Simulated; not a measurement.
**Wannier-function calculation of KRbBr2**

The run: Wannier-function calculation of KRbBr2 (4 atoms in the cell). Method and program: maximally localised Wannier functions of PBE bands, plane waves, PAW, no spin polarisation.

The structure was built on a prototype by a generator; it need not be a known phase. The geometry comes from this level: r2SCAN. It belongs to a series of runs on one base structure; here: cation s and anion p, disentangled. Figures and captions count atoms from 1; the log counts them from 0 in places.

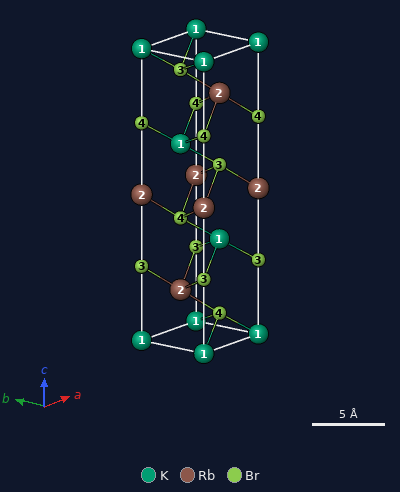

Fig. 1: The structure (ball-and-stick view of the cell 3 times as large as that of the calculation, set on its symmetry axes, seen at an oblique angle; atoms are numbered from 1 in the order of the input). An atom can appear more than once, as a periodic image.

**Results in brief**

- outcome: converged
- space group (tolerance 0.01 Å): R-3m (166)
- electrons treated: 32
- free energy: −10378.5523 eV
- total spread of the Wannier functions: 17.833 Å²
- Fermi energy: 1.061 eV
- gap on the k-point mesh: 4.34 eV
- hardware: 4 threads of Arm Neoverse V1, 24 GiB of memory available, shared host
- wall time: 17 s (CPU time 65 s)
- peak memory: 0.54 GiB

**Input file**
```yaml
crystal:
  lattice:
    - [2.3890605879, 1.3793247735, 7.8217953121]
    - [-2.3890605879, 1.3793247735, 7.8217953121]
    - [0.0, -2.758649547, 7.8217953121]
  atoms:
    - { symbol: K, position: [1.0, 0.0, 0.0] }
    - { symbol: Rb, position: [0.5, 0.5, 0.5] }
    - { symbol: Br, position: [0.2542253036, 0.2542253036, 0.2542253036] }
    - { symbol: Br, position: [0.7457746964, 0.7457746964, 0.7457746964] }
kpoints:
  mp_grid: { grid: [6, 6, 6] }
  band_path:
    path:
      - [[0.0, 0.0, 0.0], [0.5, 0.5, 0.5], [0.8126019195266, 0.1873980804734, 0.5]]
      - [[0.5, -0.1873980804734, 0.1873980804734], [0.5, -2.325918740616e-17, -2.063575081041e-16], [0.0, 0.0, 0.0], [0.3436990402367, -0.3436990402367, 6.357672059467e-18]]
      - [[0.6563009597633, 8.830606346326e-17, 0.3436990402367], [0.5, 1.458531224981e-16, 0.5], [0.0, 0.0, 0.0]]
    npoints: 10
hamiltonian:
  xc: pbe
scf:
  occupations: { method: fixed }
  n_extra_bands: 8
output:
  forces: false
  stress: false
  eigenvalues: true
  wannier:
    kmesh: [4, 4, 4]
    projections:
      - { species: Rb, l: s, shell: 5 }
      - { species: K, l: s, shell: 4 }
      - { species: Br, l: p, shell: 4 }
    minimise: true
    write_hr: true
    conv_tol: 1.0e-08
    max_iter: 3000
    disentanglement: { window: [-8.94, 17.4], frozen_window: [-5.94, 6.2] }
```

**File wannier.win**
```
! dft wannier90 interface
! projections by site (counted from 0) and shell: 1 5S, 0 4S, 2 4P, 3 4P
! states of the run's bands (counted from 1): 1-7, 11-42
num_bands = 39
num_wann  = 8
num_iter  = 2000
conv_tol = 1e-8
conv_window = 5
dis_win_min = -8.94
dis_win_max = 17.4
dis_froz_min = -5.94
dis_froz_max = 6.2
dis_num_iter = 10000
guiding_centres = true
ws_search_size = 3 2 2
write_hr = true

begin unit_cell_cart
Ang
       2.3890605878702167       1.3793247735171954             7.8217953121
      -2.3890605878702167       1.3793247735171954             7.8217953121
                      0.0       -2.758649547034391             7.8217953121
end unit_cell_cart

begin atoms_frac
K                        1.0                      0.0                      0.0
Rb                       0.5                      0.5                      0.5
Br              0.2542253036             0.2542253036             0.2542253036
Br              0.7457746964             0.7457746964             0.7457746964
end atoms_frac

mp_grid = 4 4 4
```

Command:
```bash
dft run input.yaml --threads 4 --pin off --max-ram 3686MiB --backend cpu --events-out ev --progress --plain --runs-dir out
```

**Output**
```
basis.fft_grid_basis auto: the FFT boxes are laid along the combinations [[1, 0, -1], [0, 1, -1], [0, 0, 1]] of the cell's own vectors, 4.778, 4.778 and 8.294 Å long. The dense box has 32×32×60 points. Along the cell's own vectors, as sized, it would have 60×60×60, 3.52 times as many. Of the 12 symmetry operations that the crystal satisfies within crystal.symmetry.tolerance (time reversal apart; of a slab, those that keep its plane) the dense box along the cell's own vectors carries 12, and the one as laid loses 8 of those. basis.fft_grid_basis: typed keeps the cell's own vectors: state it where this run's energies or levels are differenced outside the engine with another run's, or held beside a run that keeps those vectors.
scf.n_extra_bands = 8 over 16 filled bands (N_el = 32.0): the run solves 24 bands
Engine: dft, aarch64-unknown-linux-gnu
Pseudopotentials: kind: paw
Pseudopotential: K, paw, valence charge 9, recommended cutoff 420 eV (normal), K.paw
Pseudopotential: Rb, paw, valence charge 9, recommended cutoff 420 eV (normal), Rb.paw
Pseudopotential: Br, paw, valence charge 7, recommended cutoff 420 eV (normal), Br.paw
Functional definition: PBE
  parameter kappa = 0.804
  parameter beta = 0.06672455060314922
  exchange = pbe_x(kappa = kappa, mu = beta*pi^2/3)
  correlation = pbe_c(beta = beta)
Crystal: 4 atoms, lattice volume = 154.651 Å³
Basis set: ecut = 420 eV, 2961 PW (Γ), FFT grids on a1−a3, a2−a3, a3
Bands: 24, of which v1, the nominal top of the filled ones, is band 16 counted from 1 (15 counted from 0)
Symmetry: 12 space group operations
Space group: R-3m (ITA 166), of the structure as read, at distance tolerance 5.4e-5 Å
k-points: 32 of 216
Non-local potential: K, projectors of the file, l = 0: 3, l = 1: 2, l = 2: 2
Non-local potential: Rb, projectors of the file, l = 0: 3, l = 1: 2, l = 2: 2
Non-local potential: Br, projectors of the file, l = 0: 2, l = 1: 2, l = 2: 2
PAW form: soft (Blöchl's): semilocal exchange-correlation on the pseudo side does not see the compensation charge
PAW one-centre angular grid: K, 110 points (default); XC on 64 Gauss nodes
PAW one-centre angular grid: Rb, 110 points (default); XC on 64 Gauss nodes
PAW one-centre angular grid: Br, 110 points (default); XC on 64 Gauss nodes
Initial density: superposition of atomic densities (neutral atoms: chi_scale 0, normalization atom), corrected by the library's trained network
Initial wavefunctions: pseudopotential atomic-orbital guess
Functional: x = pbe(κ = 0.804, μ = 0.2195149727645171), c = pbe(β = 0.06672455060314922)
SCF iter   1: F=—  HF=-10378.552721 eV  |F-HF|=—  |Δ(HF+E_count)|=         —  Δρ=2.11e-4  dr2=9.88e-5  ethr=1.77e-3  ⟨swp⟩=5.4  Hψ=3220  notcnv=0  defer=184
preconditioner: auto → Resta (q_TF=auto, 2.098 Å⁻¹)  ε∞=2.3  [insulator: Δε(μ)=4.332 eV  Ē_g=14.013 eV  n_scr=28 (ndim 8)  ℏωp=15.8 eV  f_vac=0.074  ε∞_Penn≈2.3]
SCF iter   2: F=—  HF=-10378.552266 eV  |F-HF|=—  |Δ(HF+E_count)|=   4.54e-4  Δρ=1.75e-4  dr2=8.33e-5  ethr=3.09e-7  ⟨swp⟩=3.6  Hψ=2198  notcnv=0  defer=192
SCF iter   3: F=—  HF=-10378.552281 eV  |F-HF|=—  |Δ(HF+E_count)|=   1.51e-5  Δρ=5.31e-5  dr2=2.55e-6  ethr=2.60e-7  ⟨swp⟩=2.0  Hψ=1162  notcnv=0  defer=192
SCF iter   4: F=—  HF=-10378.552286 eV  |F-HF|=—  |Δ(HF+E_count)|=   4.97e-6  Δρ=1.79e-5  dr2=4.09e-7  ethr=7.97e-9  ⟨swp⟩=2.2  Hψ=937  notcnv=0  defer=192
SCF iter   5: F=—  HF=-10378.552287 eV  |F-HF|=—  |Δ(HF+E_count)|=   7.65e-7  Δρ=8.89e-6  dr2=1.50e-7  ethr=1.28e-9  ⟨swp⟩=2.1  Hψ=877  notcnv=0  defer=192
SCF iter   6: F=-10378.552287 eV  HF=-10378.552287 eV  |F-HF|=1.89e-8  |Δ(HF+E_count)|=   2.27e-8  Δρ=3.47e-6  dr2=2.63e-8  ethr=3.13e-10  ⟨swp⟩=11.5  Hψ=4429  notcnv=0
SCF 1 converged in 6 iterations: F = -10378.552287 eV  dr2 = 2.63e-8
  greatest PAW one-centre occupation: 0.987 electrons in one spin orbital (limit 2), on the K atom at site 0 (counted from 0), in its partial waves of l = 0
```

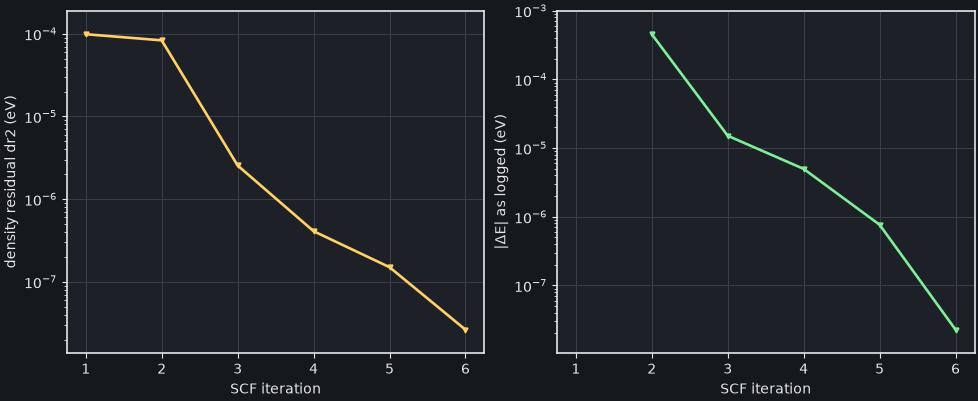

Fig. 2: Convergence of the self-consistent field: density residual dr2 and size of the energy change against the SCF iteration. The residual falls at every step.

```
NSCF: frozen V_eff on 73 k-points
NSCF: frozen V_eff on 16 k-points
the Wannier pass solved 16 of the 64 points of its mesh, and has the states at the others by symmetry: states obtained by the crystal's operations at points that were solved too leave a residual of 1.17e-13 eV (read by the count's bands and the next), within 8.33e-6 eV
NSCF: frozen V_eff on 16 k-points
the Wannier pass solved 16 of the 64 points of its mesh, and has the states at the others by symmetry: states obtained by the crystal's operations at points that were solved too leave a residual of 2.19e-13 eV (read by the count's bands and the next), within 8.33e-6 eV
NSCF: frozen V_eff on 16 k-points
the Wannier pass solved 16 of the 64 points of its mesh, and has the states at the others by symmetry: states obtained by the crystal's operations at points that were solved too leave a residual of 3.07e-13 eV (read by the count's bands and the next), within 8.33e-6 eV
NSCF: frozen V_eff on 16 k-points
the Wannier pass solved 16 of the 64 points of its mesh, and has the states at the others by symmetry: states obtained by the crystal's operations at points that were solved too leave a residual of 5.90e-13 eV (read by the count's bands and the next), within 8.33e-6 eV
SCF converged after 6 iterations
Free energy (F): -10378.552287 eV
Harris-Foulkes:  -10378.552287 eV  (|F-HF|=1.89e-8)
Internal energy: -10378.552287 eV  (E = F + TS)
E sigma→0 (E₀):  -10378.552287 eV
Fermi energy:    1.061304 eV
--- Per-component energies (eV) ---
  E_band       = -243.961125
  E_kinetic    = 715.486710
  E_local      = -1655.791069  (includes V_loc(G=0)·N_el)
  E_nonlocal   = 326.205351
  E_hartree    = 485.242175
  E_xc         = -796.807347
  E_vxc        = -511.489577  (∫ρ·V_xc dr)
  E_paw        = -7892.943811  (= ΣΔE_a)
  E_vpaw       = -88.854645  (= ΣTr[D̂ρ^β])
  E_aug_tail   = -0.000005  (compensation charges beyond the density's cutoff)
  E_ewald      = -1559.944292
  E_smearing   = -0.000000  (= −TS)
  E_closure    = -0.000000  (closes the sum)
  Σ components = -10378.552287   (vs F -10378.552287, Δ=0.00e0)
--- Band table (eV; the first three rows and the last of 32) ---
  k-point 0: bands = ["-26.7274", "-23.4326", "-11.2695", "-11.1629", "-10.2078", "-10.2078", "-10.0979", "-7.5101", "-7.5101", "-7.4706", "0.0033", "0.7250", "0.7250", "1.0551", "1.0551", "1.0613", "5.4007", "7.7098", "8.2989", "8.4852", "8.4852", "9.1523", "9.3321", "9.3321"]
  k-point 1: bands = ["-26.7267", "-23.4309", "-11.2345", "-11.1883", "-10.2115", "-10.1851", "-10.1239", "-7.5296", "-7.5199", "-7.4884", "0.1362", "0.6821", "0.7248", "0.7437", "0.9896", "0.9978", "5.9743", "7.8525", "8.1765", "8.5847", "8.9050", "9.0791", "9.5331", "9.7544"]
  k-point 2: bands = ["-26.7254", "-23.4274", "-11.2307", "-11.1621", "-10.2188", "-10.2128", "-10.1139", "-7.5746", "-7.5394", "-7.5163", "0.3033", "0.3930", "0.5750", "0.7263", "0.8419", "0.8864", "7.1080", "7.6034", "8.0537", "8.8994", "9.4964", "9.8168", "9.9607", "9.9803"]
  k-point 31: bands = ["-26.7274", "-23.4326", "-11.2452", "-11.1905", "-10.2078", "-10.2078", "-10.0940", "-7.5101", "-7.5101", "-7.4716", "0.4063", "0.5149", "0.8704", "0.8704", "0.8967", "0.8967", "6.5762", "6.7239", "8.0007", "8.6970", "9.0847", "9.0847", "9.2967", "9.2967"]
Wannier search: line search 1 of at most 3000: gauge-dependent spread (as the search counts it) 17.4243179 Å², largest recent change 3.5e1 Å² and fall left 3.7e0 Å² against conv_tol 1.0e-8 Å², 0 stops escaped
WARN: [file] 12 periodic images of 12 elements of H(R) lie 4.88e-4 to 1.95e-3 Å beyond their element's nearest image, near the 9.77e-4 Å window within which an element is shared among its images; whether they share it moves the interpolated H(k) by 1.1e-3 eV (Frobenius norm, root mean square over the Brillouin zone); at the model's own mesh points H(k) does not change
```

**File wannier.spreads.toml**
```
omega_i_ang2 = 17.474254230391296
omega_d_ang2 = 0.0012998169819710484
omega_od_ang2 = 0.35697807518885
omega_total_ang2 = 17.832532122562117
least_projectability = 0.0007399876543321138
b_vectors_match_mmn = true
n_iter = 25
converged = true
rejected_fitted_steps = 1
dis_converged = true
dis_n_iter = 1544
dis_n_moved = 0
dis_level_miss = 0.015604563443155684

[[wannier]]
r = [-0.0023795258111838948, 0.0011790990368949253, 17.503186556549945]
spread = 1.7734504216114146

[[wannier]]
r = [-0.002379525814656612, -0.0011790990367924576, 5.962199379754727]
spread = 1.7734504216169213

[[wannier]]
r = [-0.002210948128841675, -0.0014712431881776335, 5.962199376655241]
spread = 1.77345057888666

[[wannier]]
r = [-0.0022109481259815367, 0.0014712431886731566, 17.50318655964596]
spread = 1.7734505788901629

[[wannier]]
r = [0.004541903415334181, 0.00262216343809892, 5.979624228412051]
spread = 1.808747339699302

[[wannier]]
r = [0.004541903420673129, -0.0026221634370726817, 17.48576170788967]
spread = 1.8087473397043823

[[wannier]]
r = [7.167188671739417, 1.3793247735044887, 7.821795312073834]
spread = 2.1686851693719547

[[wannier]]
r = [0.00004428167660588453, -0.00000000027451965698405677, 11.732692968155787]
spread = 4.952550272779291

[[curvature_check]]
after_line_search = 25
omega_tilde_before_ang2 = 0.35827789217082107
krylov_steps = 26
lowest_ritz_value_ang2 = 0.006325636475369559
residual_ang2 = 1.8062252298585636e-11
settled = true
outcome = "no-negative-curvature"
```

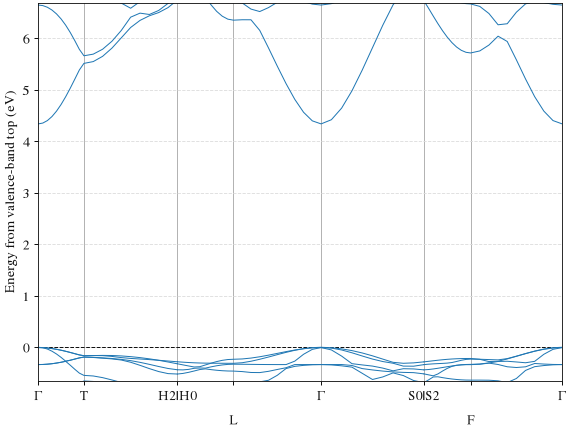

Fig. 3: Band structure along Γ–T–H2|H0–L–Γ–S0|S2–F–Γ, with energies from the valence-band top. There is a gap of 4.34 eV on this path, direct, at Γ.
